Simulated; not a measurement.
# C4K (doublet): what the fields show

The calculation's input:

```
crystal:
  periodic: [false, false, false]
  atoms:
    - {symbol: K, position_ang: [-0.484835, 1.995522, 0.042167]}
    - {symbol: C, position_ang: [0.809717, -0.504241, 0.065966]}
    - {symbol: C, position_ang: [-0.492754, -0.819346, 0.006171]}
    - {symbol: C, position_ang: [1.939407, 0.112900, 0.027990]}
    - {symbol: C, position_ang: [-1.771525, -0.784845, -0.142294]}
basis:
  gaussian: {orbitals: def2-TZVP, initial_orbitals: start.molden}
magnetization: {spin_polarized: true, initial_magnetization: 1}
hamiltonian: {xc: pbe0, dispersion: d4}
scf: {omitted_lower_state_checks: [starts]}
output: {orbitals: {seedname: orbitals}}
```

Launched as:

```sh
dft run in.yaml --threads 2 --pin off --events-out ev --progress --plain --max-ram 4352MiB
```

Geometry: r2SCAN-D4/def2-SVP.

These are results of UKS PBE0-D4/def2-TZVP, not measurements.

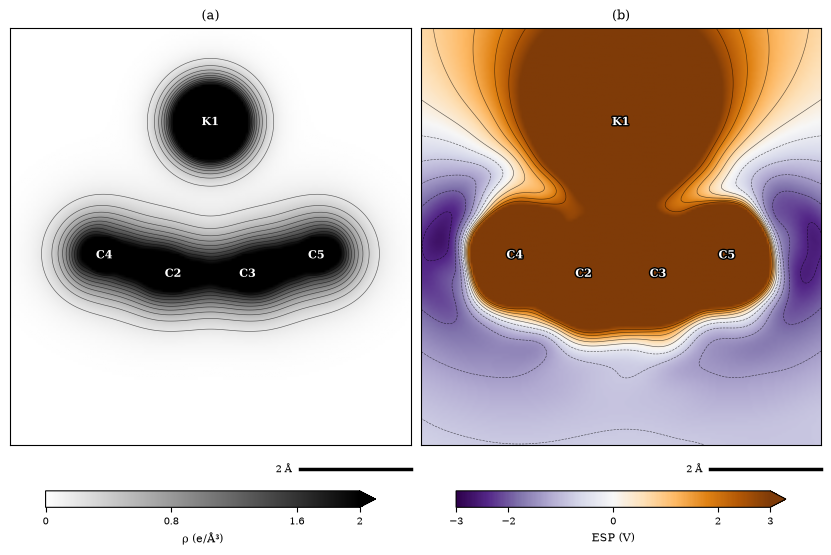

Figure 1. (a) total electron density; (b) molecular electrostatic potential on the molecular plane.

### Describe what can be read from this map.

Atoms in the plane: K and C. C–C (1.29 Å): ρ at the midpoint is about 2.5 e/Å³. C–K (2.82 Å): ρ is about 0.12 e/Å³ halfway. C–C (1.34 Å): ρ is about 2.2 e/Å³ halfway. C–K (3.07 Å): ρ is about 0.1 e/Å³ halfway. In this plane, outside the dense part of the molecule, the potential is most negative (−2.7 V) near C4 and C5.

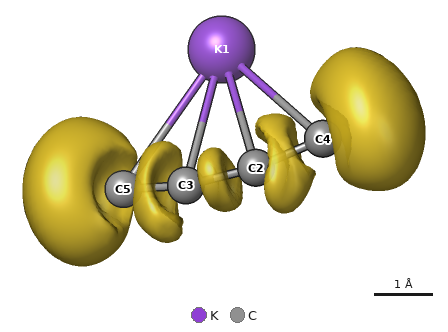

Figure 2. Isosurface of the ELF at 0.8 (yellow), seen at a tilt. Only the valence region is drawn (cores and ρ < 0.01 e/Å³ removed).

### What do the ELF domains correspond to?

At this value the surface marks out three regions between bonded C–C atoms (shared pairs) and two lobes on C, pointing away from the bonds (non-bonding electrons). Along the contacts the grid gives the following. C–C (1.29 Å): the ELF peaks at about 0.90 between the atoms: a short, multiple covalent bond. C–K (2.82 Å): the ELF peaks at about 0.70 in the valence shell of C, 0.7 Å from its nucleus, and drops to about 0.05 between the two atoms.

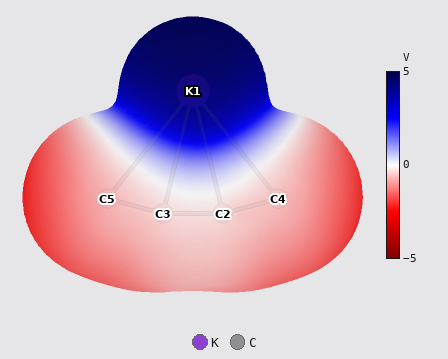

Figure 3. The molecular electrostatic potential painted on the density surface at 0.002 e/bohr³, seen across its widest extent; red is negative and blue positive.

### Which sites attract a positive test charge, and which a negative one?

A positive charge is drawn to the negative regions and a negative charge to the positive ones. The most negative region (about −2.2 V, or −51 kcal/mol for a unit charge) lies over C4 and C5, the most positive (about +4.8 V, or +111 kcal/mol for a unit charge) over K1.

The PBE0-D4/def2-TZVP single point behind this (5 atoms in its input) took 11 s (wall time) on 2 threads of Arm Neoverse V2. The host was shared with other jobs. The program was a development build.
